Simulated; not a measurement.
C₂H₉AlClN: several calculations on one system

Part 1: Relaxation

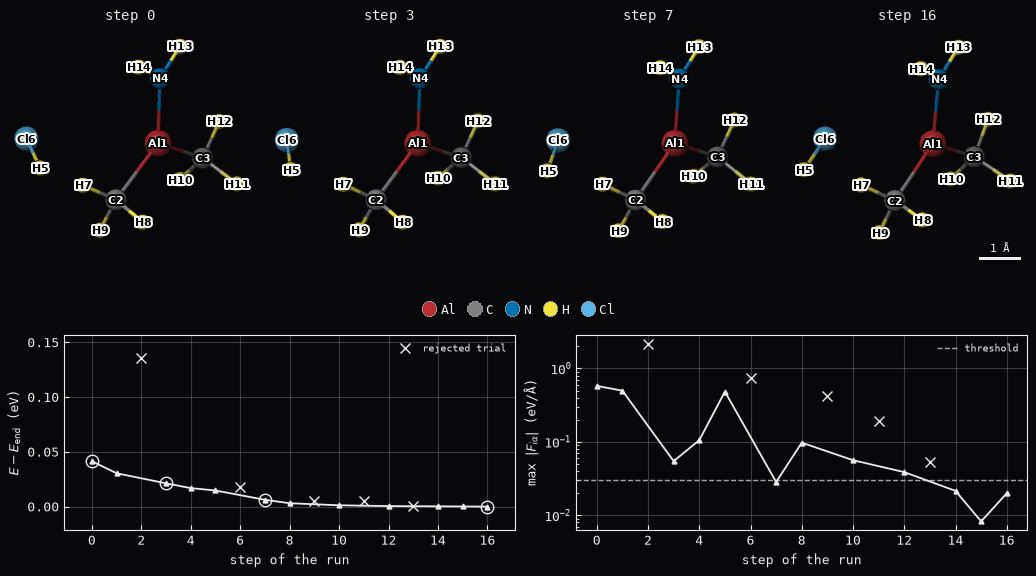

Frames of a relaxation of C₂H₉AlClN, marked on the history of the run. The picture is a ball-and-stick view, seen at a tilt.

The run was meant to prepare an end point of a later path (reaction) calculation, from a guessed geometry; whether the relaxed structure still is that end point isn't judged here.

Theory: RKS PBE0/6-31G*.

The input:
```yaml
crystal:
  periodic: [false, false, false]
  atoms:
    - { symbol: Al, position_ang: [-0.163982, 0.426867, -0.132004] }
    - { symbol: C, position_ang: [1.611976, -0.056389, 0.577459] }
    - { symbol: C, position_ang: [-0.703604, 0.018083, -1.972972] }
    - { symbol: "N", position_ang: [-1.225146, 1.419106, 0.904649] }
    - { symbol: H, position_ang: [0.569027, -1.946633, 1.568884] }
    - { symbol: Cl, position_ang: [-0.517937, -2.679263, 1.508316] }
    - { symbol: H, position_ang: [1.681898, -0.093498, 1.675309] }
    - { symbol: H, position_ang: [2.341218, 0.706285, 0.2655] }
    - { symbol: H, position_ang: [1.996135, -1.004108, 0.171403] }
    - { symbol: H, position_ang: [-0.537975, -1.037474, -2.222506] }
    - { symbol: H, position_ang: [-0.111289, 0.606647, -2.686835] }
    - { symbol: H, position_ang: [-1.759375, 0.240689, -2.166559] }
    - { symbol: H, position_ang: [-2.156156, 1.718752, 0.648915] }
    - { symbol: H, position_ang: [-1.024689, 1.680736, 1.86044] }
basis:
  gaussian: { orbitals: "6-31G*" }
hamiltonian:
  xc: pbe0
relax:
  f_tol: 0.03
  max_steps: 50
```

Command:
```bash
dft run input.yaml --threads 2 --pin off --max-ram 3072MiB --backend cpu --events-out ev --progress --plain --runs-dir out
```

Q: What happens along the run?

A: The energy falls by 0.042 eV in 11 accepted moves (16 points after the start). Largest force component: 0.58 eV/Å at the start, 0.02 eV/Å at the end. The line search rejected the trial steps at points 2, 6, 9, 11, 13 of the run, counted from 0. The forces were under the threshold at step 7 (counted from 0), but the run went on from there. Cl6 moves most after the best rigid fit: 0.59 Å. Largest moves by element: Cl 0.59 Å, H 0.51 Å, C 0.14 Å, N 0.08 Å, Al 0.06 Å. Among the contacts that change: Al1–Cl6 3.530 → 3.125 Å, H5–Cl6 1.312 → 1.285 Å, Al1–N4 1.785 → 1.789 Å. Among the angles between lasting bonds that change: Al1–C2–H7 115.1° → 112.9°. Cost: 47 s on 2 threads of Intel(R) Xeon(R) Platinum 8488C (Sapphire Rapids), with other jobs on the host, peak memory 0.25 GiB. From step 0 to 3: H5 moves most (0.23 Å), energy −0.020 eV. From step 3 to 7: Cl6 moves most (0.32 Å), energy −0.015 eV. From step 7 to 16: Cl6 moves most (0.21 Å), energy −0.006 eV.

```json
{"step": "0", "E − E(0), eV": "0.0000", "largest force component, eV/Å": "0.5793", "note": ""}
{"step": "1", "E − E(0), eV": "-0.0110", "largest force component, eV/Å": "0.4978", "note": ""}
{"step": "2", "E − E(0), eV": "0.0938", "largest force component, eV/Å": "2.1779", "note": "rejected"}
{"step": "3", "E − E(0), eV": "-0.0202", "largest force component, eV/Å": "0.0547", "note": ""}
{"step": "4", "E − E(0), eV": "-0.0246", "largest force component, eV/Å": "0.1056", "note": ""}
{"step": "5", "E − E(0), eV": "-0.0268", "largest force component, eV/Å": "0.4835", "note": ""}
{"step": "6", "E − E(0), eV": "-0.0235", "largest force component, eV/Å": "0.7479", "note": "rejected"}
{"step": "7", "E − E(0), eV": "-0.0353", "largest force component, eV/Å": "0.0285", "note": ""}
{"step": "8", "E − E(0), eV": "-0.0384", "largest force component, eV/Å": "0.0976", "note": ""}
{"step": "9", "E − E(0), eV": "-0.0365", "largest force component, eV/Å": "0.4160", "note": "rejected"}
{"step": "10", "E − E(0), eV": "-0.0403", "largest force component, eV/Å": "0.0564", "note": ""}
{"step": "11", "E − E(0), eV": "-0.0367", "largest force component, eV/Å": "0.1915", "note": "rejected"}
{"step": "12", "E − E(0), eV": "-0.0410", "largest force component, eV/Å": "0.0388", "note": ""}
{"step": "13", "E − E(0), eV": "-0.0410", "largest force component, eV/Å": "0.0541", "note": "rejected"}
{"step": "14", "E − E(0), eV": "-0.0412", "largest force component, eV/Å": "0.0215", "note": ""}
{"step": "15", "E − E(0), eV": "-0.0414", "largest force component, eV/Å": "0.0083", "note": ""}
{"step": "16", "E − E(0), eV": "-0.0415", "largest force component, eV/Å": "0.0200", "note": ""}
```

Part 2: Relaxation

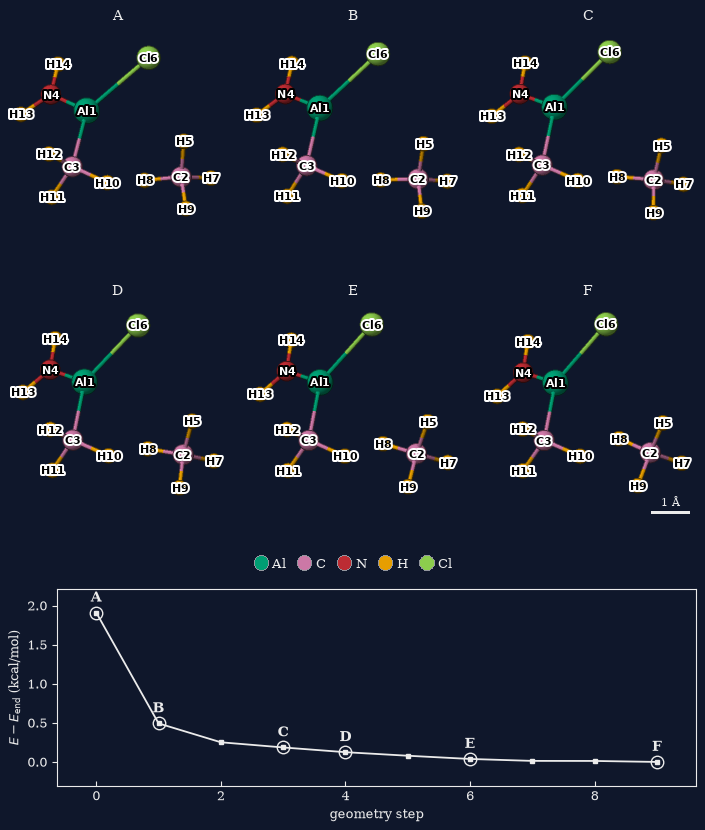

Frames of a relaxation of C₂H₉AlClN, marked on the history of the run. The picture is a ball-and-stick view, seen from a free direction.

The run was meant to prepare an end point of a later path (reaction) calculation, from a guessed geometry; whether the relaxed structure still is that end point isn't judged here.

These are results of an electronic-structure code, RKS PBE0/6-31G*, not measurements.

Input
```yaml
crystal:
  periodic: [false, false, false]
  atoms:
    - { symbol: Al, position_ang: [-1.155584, -0.080369, 0.110138] }
    - { symbol: C, position_ang: [2.043793, -0.473629, 0.661325] }
    - { symbol: C, position_ang: [-0.774925, -0.170899, -1.794936] }
    - { symbol: "N", position_ang: [-1.570167, 1.388593, 1.007855] }
    - { symbol: H, position_ang: [1.25322, -1.161894, 0.941874] }
    - { symbol: Cl, position_ang: [-1.247056, -1.925818, 1.301673] }
    - { symbol: H, position_ang: [2.821321, -0.501687, 1.430394] }
    - { symbol: H, position_ang: [1.664666, 0.553205, 0.592232] }
    - { symbol: H, position_ang: [2.470212, -0.770418, -0.30166] }
    - { symbol: H, position_ang: [-0.037638, -0.952472, -2.014729] }
    - { symbol: H, position_ang: [-0.38716, 0.781108, -2.178545] }
    - { symbol: H, position_ang: [-1.684363, -0.411665, -2.361017] }
    - { symbol: H, position_ang: [-1.588631, 2.320397, 0.615137] }
    - { symbol: H, position_ang: [-1.807587, 1.405348, 1.99026] }
basis:
  gaussian: { orbitals: "6-31G*" }
hamiltonian:
  xc: pbe0
relax:
  f_tol: 0.03
  max_steps: 50
```

Run as
```bash
dft run input.yaml --threads 2 --pin off --max-ram 3072MiB --backend cpu --events-out ev --progress --plain --runs-dir out
```

What happens along the run?

Answer. The atom that moves furthest after the best rigid fit is H9 (0.52 Å). Largest moves by element: H 0.52 Å, Cl 0.44 Å, Al 0.11 Å, N 0.10 Å, C 0.08 Å. Some distances before and after: Al1–Cl6 2.199 → 2.123 Å, C2–H5 1.085 → 1.095 Å. After 9 geometry steps the energy has fallen by 1.91 kcal/mol. Largest force component: 0.77 eV/Å at the start, 0.02 eV/Å at the end. The run took 30 s on 2 threads of Intel(R) Xeon(R) Platinum 8488C (Sapphire Rapids) (shared host), peak memory 0.25 GiB. From step 0 to 1: Cl6 moves most (0.19 Å), energy −1.42 kcal/mol. From step 1 to 3: Cl6 moves most (0.11 Å), energy −0.31 kcal/mol. From step 3 to 4: H9 moves most (0.11 Å), energy −0.06 kcal/mol. From step 4 to 6: H9 moves most (0.17 Å), energy −0.09 kcal/mol. From step 6 to 9: H9 moves most (0.16 Å), energy −0.04 kcal/mol.

| step | E − E(0), kcal/mol | largest force component, eV/Å |
| --- | --- | --- |
| 0 | 0.00 | 0.7711 |
| 1 | -1.42 | 0.3175 |
| 2 | -1.66 | 0.1346 |
| 3 | -1.72 | 0.0686 |
| 4 | -1.79 | 0.1636 |
| 5 | -1.83 | 0.1514 |
| 6 | -1.87 | 0.1006 |
| 7 | -1.90 | 0.0667 |
| 8 | -1.90 | 0.0546 |
| 9 | -1.91 | 0.0196 |

Limits of the set-up: the start holds two separate molecules, 2.6 Å apart at their closest, whose relative position is a soft coordinate and is computed without a dispersion correction.

Part 3: Path

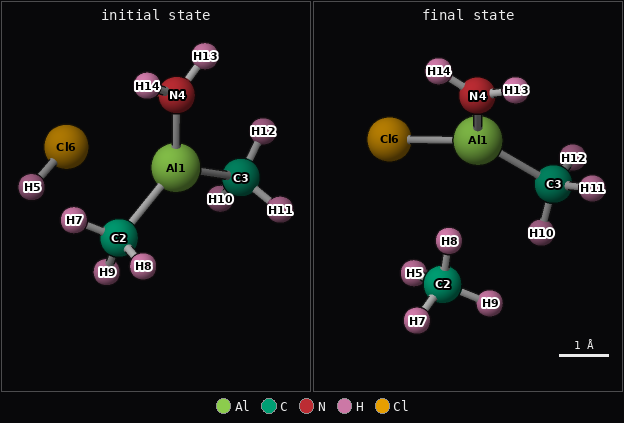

The two relaxed end points of a path for C$_{2}$H$_{9}$AlClN, made up at the start of C2H8AlN and HCl. A ball-and-stick model, seen from a free direction.

Theory: RKS PBE0/6-31G*.

Settings: 7 movable images; climbing image; force threshold 0.03 eV/Å; iteration limit 60.

Start:
```xyz
14

Al   -0.1316    0.4091   -0.0817
C     1.6838    0.0667    0.6129
C    -0.7309   -0.0930   -1.8841
N    -1.1815    1.4795    0.8938
H     0.4599   -2.4418    1.5617
Cl   -0.6907   -2.4726    0.9900
H     1.7164    0.0015    1.7086
H     2.3645    0.8821    0.3339
H     2.1237   -0.8525    0.2054
H    -0.5307   -1.1498   -2.1003
H    -0.2071    0.4925   -2.6521
H    -1.8053    0.0752   -2.0296
H    -2.1160    1.7621    0.6315
H    -0.9545    1.8407    1.8100
```

End:
```xyz
14

Al   -1.2602   -0.0705    0.0724
C     2.0247   -0.4777    0.7460
C    -0.7483   -0.2693   -1.7947
N    -1.4277    1.4831    0.9107
H     1.4156   -1.3675    0.9338
Cl   -1.7836   -1.7710    1.2311
H     2.9506   -0.5584    1.3210
H     1.4890    0.4228    1.0656
H     2.2617   -0.4095   -0.3191
H    -0.0044   -1.0642   -1.9167
H    -0.3277    0.6549   -2.2067
H    -1.6148   -0.5429   -2.4088
H    -1.2396    2.3858    0.4972
H    -1.7353    1.5841    1.8682
```

> What barrier does the band find between them, and by what path?

The energy climbs by 0.24 eV to image 2 and then falls by 2.25 eV, so the end point sits at −2.02 eV. Breaking: Al1–C2 (1.97 → 2.05 at the top → 3.38 Å), H5–Cl6 (1.29 → 1.42 at the top → 3.24 Å). Forming: Al1–Cl6 (3.12 → 2.62 at the top → 2.12 Å), C2–H5 (2.95 → 1.66 at the top → 1.09 Å). The band converged in 11 iterations. The largest component of the band force went from 4.2 to 0.024 eV/Å. The climbing image converged on the top of the path. Its vibrational analysis gives one imaginary mode (494i cm⁻¹), as a transition state must have.

Energies of the converged images:

```tsv
image	path (Å)	E (eV)
0	0.00	0.000
1	0.79	0.054
2	1.58	0.236
3	2.25	-0.923
4	2.93	-1.657
5	3.61	-1.879
6	4.29	-1.986
7	4.97	-2.008
8	5.65	-2.016
```

The geometry at the top of the path:

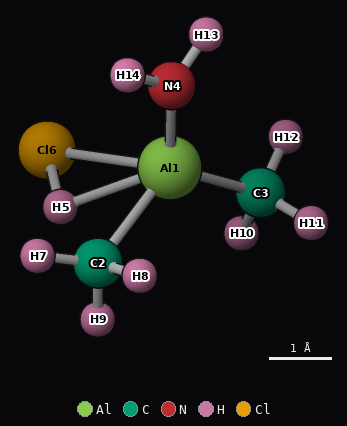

Limits of the set-up: the start holds two separate molecules, 2.7 Å apart at their closest, whose relative position is a soft coordinate and is computed without a dispersion correction.

Cost: 3.7 min on 2 threads of Intel(R) Xeon(R) Platinum 8488C (Sapphire Rapids), on a shared host, peak memory 0.27 GiB.
